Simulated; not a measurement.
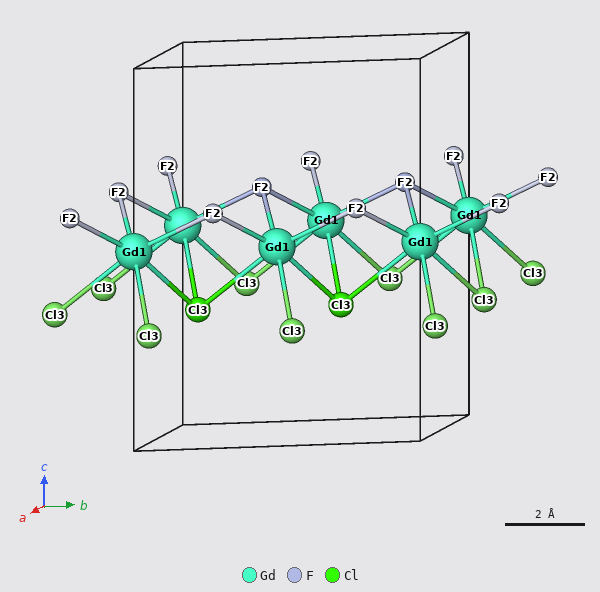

Fig. 1: The structure (ball-and-stick view of the 1 × 2 repeat of the cell, with the vacuum cut short, seen slightly off an axis; neighbours outside the cell are drawn fainter; atoms are numbered from 1 in the order of the input). Near neighbours in the crystal (not all of them lie inside the picture): Gd has 3 Cl at 2.77 Å and 3 F at 2.42 Å; F has 3 Gd at 2.42 Å; Cl has 3 Gd at 2.77 Å.

**Single-point calculation, with input and output: GdClF**

The run: single-point calculation of GdClF (slab, 3 atoms in the cell). Method and program: DFT, PBE, plane waves, PAW.

### The input
```yaml
crystal:
  lattice:
    - [3.6970365374, 0.0, 0.0]
    - [-1.8485182687, 3.2017275601, 0.0]
    - [0.0, 0.0, 32.0]
  atoms:
    - { symbol: Gd, position: [0.0, 0.0, 0.5066565879], spin: 7.39 }
    - { symbol: F, position: [0.3333333333, 0.6666666667, 0.542010882] }
    - { symbol: Cl, position: [0.6666666667, 0.3333333333, 0.4513325302] }
  periodic: [true, true, false]
kpoints:
  mp_grid: { grid: [15, 15, 1] }
hamiltonian:
  xc: pbe
scf:
  occupations: { method: tetrahedron_uncorrected }
  algorithm: direct_min
output:
  forces: true
  eigenvalues: true
  stress: true
magnetization:
  spin_polarized: true
```

Run on 4 threads of Arm Neoverse N1, 24 GiB of memory available, shared host.

Launch command:
```bash
dft run input.yaml --threads 4 --pin off --max-ram 10240MiB --backend cpu --events-out ev --progress --plain --runs-dir out
```

### Log
```
Error: inconsistent input (scf.algorithm, scf.occupations.method): direct minimisation with tetrahedron occupations — the free energy that is minimised is that of smeared or fixed occupations, and a tetrahedron fill has neither; use a smearing scheme or fixed occupations, or the default algorithm without scf.convergence.dm_fallback
```

### Outcome

```csv
quantity,value
outcome,refused by the program
```

### Diagnosis

Settings chosen away from the usual ones: hamiltonian.xc set to pbe (from r2scan); scf.occupations.width removed; scf.occupations.method set to tetrahedron_uncorrected (from gaussian); scf.algorithm set to direct_min; basis.ecutwfc removed. The program refused the input: “inconsistent input (scf.algorithm, scf.occupations.method): direct minimisation with tetrahedron occupations — the free energy that is minimised is that of smeared or fixed occupations, and a tetrahedron fill has neither; use a smearing scheme or fixed occupations, or the default algorithm without scf.convergence.dm_fallback”

Timing: the run behind this (3 atoms in its input) lasted 0.03 s of wall time on 4 threads of Arm Neoverse N1. The machine was shared, and the program was a development build.
